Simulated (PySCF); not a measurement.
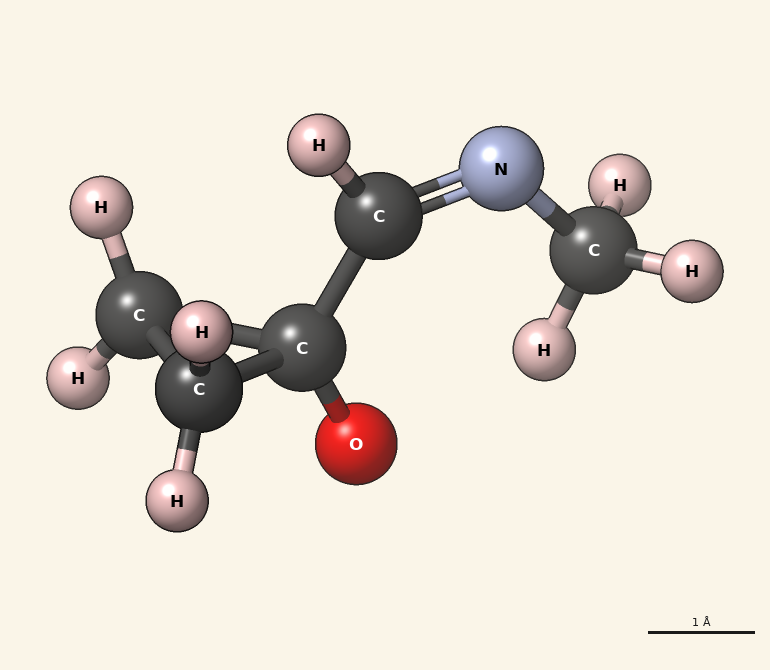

The picture shows a molecular structure as a ball-and-stick model. Multiple sticks mark multiple bonds (one Kekulé form).

State: charge −1, singlet. The geometry was computed by an optimisation with GFN2-xTB. No frequency run is at hand to confirm it as a minimum.

Count the atoms of each element.

Answer. C₅H₈NO⁻, 15 atoms: 5 carbon, 8 hydrogen, 1 nitrogen and 1 oxygen.

What is the point group of this geometry?

Answer. Cs.

Describe its rings.

Answer. Independent rings (smallest set): 1 of 3 members.

How many bonds of each kind are drawn?

Answer. 8 C–H, 4 C–C, 2 C–N, 1 C–O.

Name some functional groups or characteristic bonds that it holds.

Answer. Among them: imine.

More results for the same structure follow; atom numbers are the same in all pictures, views and colours differ.

### Electronic properties

No frequency run is at hand to confirm it as a minimum. Properties computed with PBE0/def2-SVPD, gas phase (PySCF 2.14.0).

Computed properties:

- HOMO energy (Kohn–Sham orbital): −0.17 eV
- mean static polarisability: 87.9 bohr³

### Quadrupole coupling

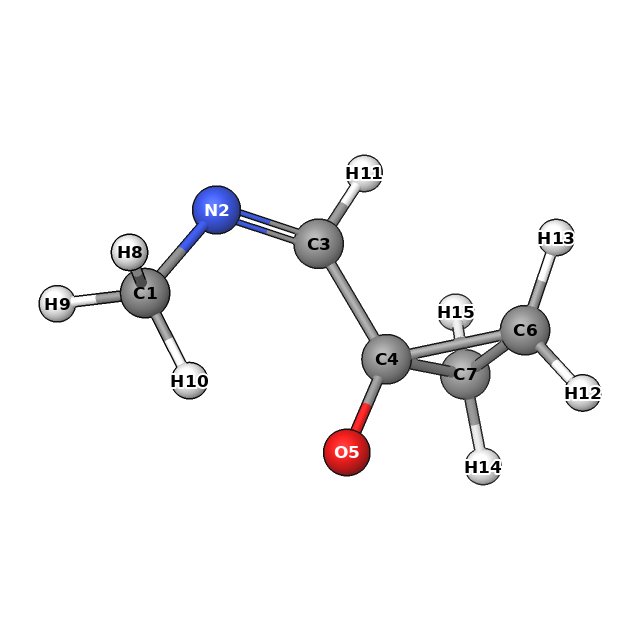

No frequency run is at hand to confirm it as a minimum. Electric field gradients from the ground-state density, PBE0/pcSseg-1 (PySCF 2.14.0), non-relativistic apart from any core potentials.

Give the largest field-gradient component, the quadrupole coupling constant and the asymmetry for 14N at N2 (Q = 20.44 mb), 17O at O5 (Q = −25.6 mb), 2H at H8 (Q = 2.86 mb), 2H at H9 (Q = 2.86 mb).

```csv
atom,V_zz (a.u.),e²qQ/h (MHz),η
N2,−0.992,−4.76,0.08
O5,1.710,−10.29,0.00
H8,0.308,0.207,0.05
H9,0.308,0.207,0.05
```

### NMR shielding

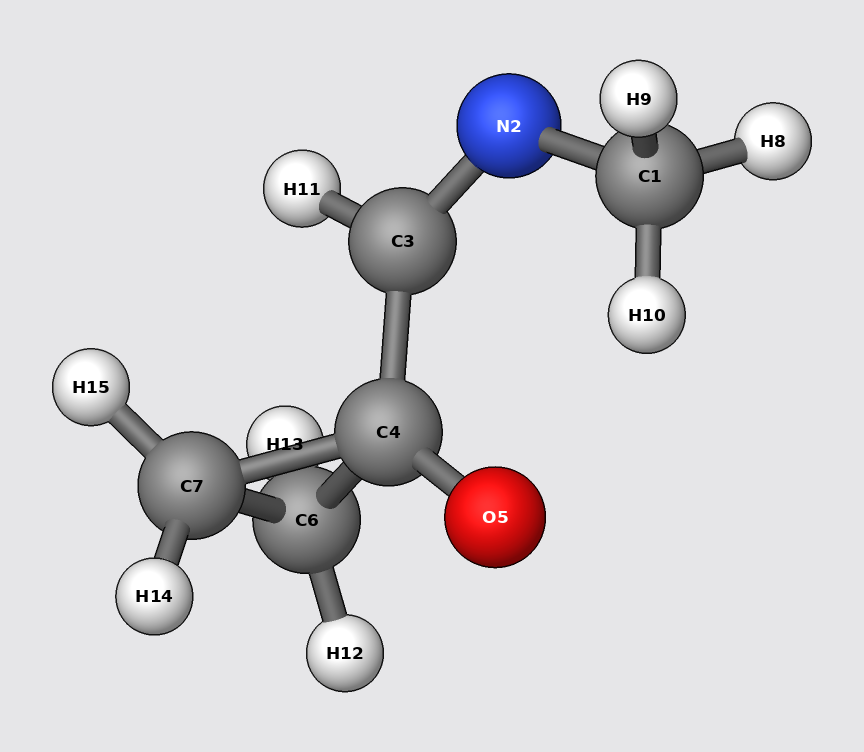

No frequency run is at hand to confirm it as a minimum. Level of theory: GIAO PBE0/pcSseg-1 NMR shielding, non-relativistic, gas phase (PySCF 2.14.0). Principal shieldings σ11 ≤ σ22 ≤ σ33, span Ω = σ33 − σ11, skew κ = 3(σiso − σ22)/Ω.

Which C atom has the most anisotropic shielding?

Answer. C3, with a span of 259 ppm.

Give the shielding tensors of the C atoms.

```tsv
atom	σ11	σ22	σ33	σiso	Ω	κ
C1	119.5	151.3	175.5	148.7	56.1	−0.13
C3	−157.5	44.4	101.4	−3.9	258.9	−0.56
C4	50.6	88.9	205.0	114.8	154.4	0.50
C6, C7	130.1	167.9	196.8	165.0	66.7	−0.13
```

Shieldings and span in ppm.

Wall time of the runs with 15 atoms in the input: PBE0/pcSseg-1 NMR shielding, 22 s; TDDFT PBE0/def2-SVPD, 29 s. They ran on one thread of Intel Xeon Platinum 8488C. This isn't a like-for-like benchmark. The hosts were shared, so the times are rough.
